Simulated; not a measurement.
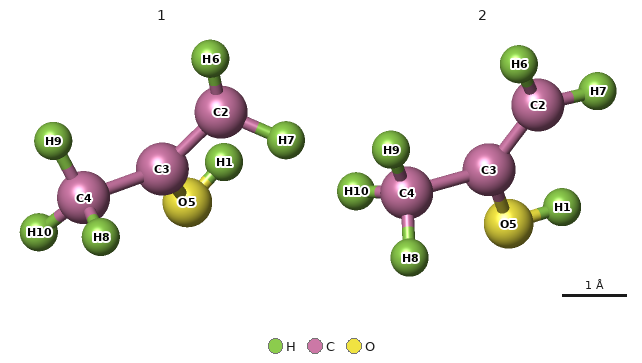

Two geometries of C$_{3}$H$_{6}$O (started from a transition state, displaced along its imaginary mode), drawn at one scale. One is the start of a relaxation, the other its converged end. The picture is a ball-and-stick view, seen from a free direction.

The calculation used RKS PBE0-D4/def2-TZVP. (force threshold 0.005 eV/Å; at most 200 steps)

Q: Which of the two is the end point?

A: Structure 2 is the relaxed one. After 12 accepted moves (13 points after the start) the energy has fallen by 185.4 kJ/mol. The largest force component goes from 8.1 to 0.0044 eV/Å. The line search rejected the trial step at point 11 of the run, counted from 0. The atom that moves furthest after the best rigid fit is H7 (0.90 Å). Largest moves by element: H 0.90 Å, O 0.42 Å, C 0.14 Å. Some distances before and after: H1–O5 0.862 → 0.962 Å, C2–H6 1.044 → 1.080 Å, C2–H7 1.114 → 1.085 Å, C3–O5 1.371 → 1.359 Å. Among the angles between lasting bonds that change: H1–O5–C3 88.6° → 109.0°, C2–C3–O5 107.6° → 123.9°, C4–C3–O5 121.6° → 110.9°. Among other motions, groups turn about C3–C4 by about 45°, C2–C3 by about 40°. The run took roughly 60 core-seconds on a shared host.
